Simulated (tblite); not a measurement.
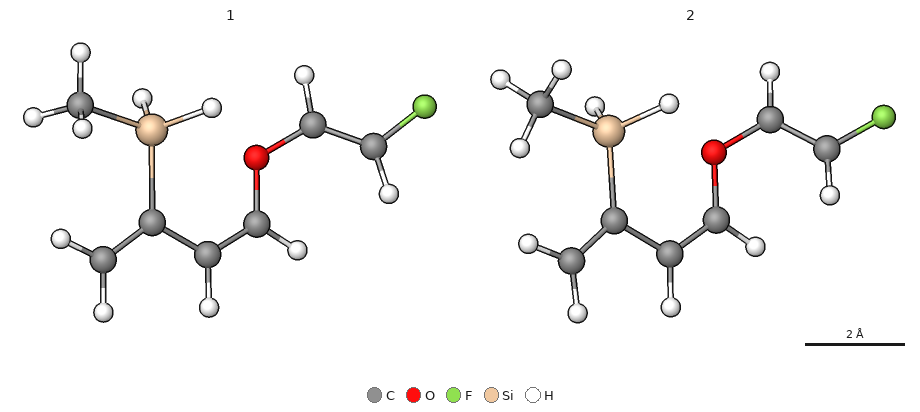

Two geometries of C7H11FOSi, drawn at one scale. One is the start of a relaxation, the other its converged end. The picture is a ball-and-stick view, seen at a tilt.

All numbers below come from GFN2-xTB geometry optimisation, gas phase in tblite. 

### Which geometry has the lower energy?

Structure 1 is the relaxed one. The energy falls by 15.3 kcal/mol in 99 geometry steps. The largest move after the best rigid fit is that of an H atom, 0.83 Å. By element the largest moves are H 0.83 Å, O 0.23 Å, F 0.21 Å, C 0.21 Å, Si 0.10 Å. Among the contacts that change: O–Si 2.564 → 2.728 Å, C–Si 1.831 → 1.899 Å, C–H 1.131 → 1.085 Å, C–O 1.385 → 1.346 Å. Bond angles that change, for instance: O–C–H 123.4° → 111.6°, O–C–C 116.2° → 127.7°, F–C–H 119.4° → 112.3°. Among other motions, groups turn about C–Si by about 50°, C–O by about 20°. The run took 2 s on 1 thread of Intel(R) Xeon(R) Processor @ 2.70GHz, on a shared host.
